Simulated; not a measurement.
# The atoms of NaFeSi₂O₆ glass

A NaFeSi₂O₆ glass at 2.88 g/cm³. The cell comes from a melt at 4500 K, run with the pair potential of Pedone and co-workers (2006) and cooled to 300 K at 20 K/ps. After that cell and atoms were relaxed with PBE, which took the density from 2.76 to 2.88 g/cm³. The frame is the periodic cell; solids at its faces reach over the edge.

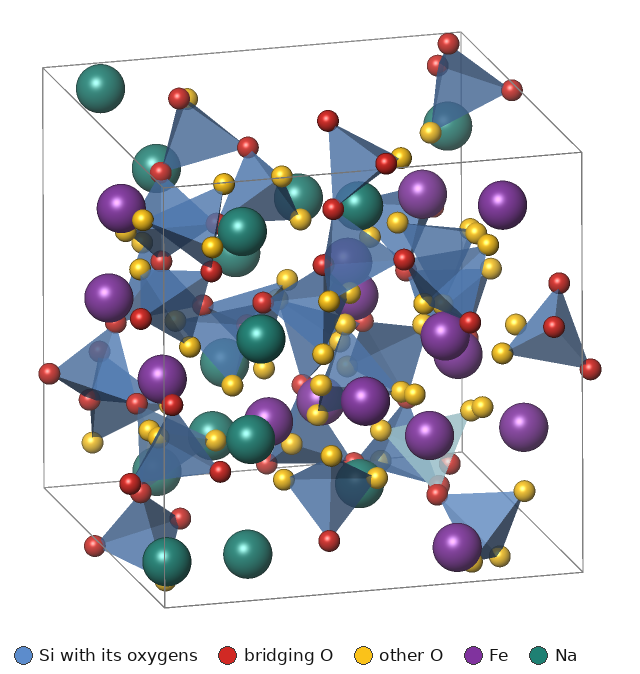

Each solid has a Si atom inside and that atom's oxygens at its corners. 34 of the 90 oxygens (red) bridge: they belong to two or more such atoms. The other 56 (yellow) don't. Neighbouring polyhedra share one corner each, never an edge.

Values given without a source come from calculations.

The run (cell relaxation, PBE, spin-polarised, NaFeSi2O6, 150 atoms, k-mesh 1×1×1, cutoff 420 eV) took 25 min on 16 threads of Arm Neoverse V1, shared host.
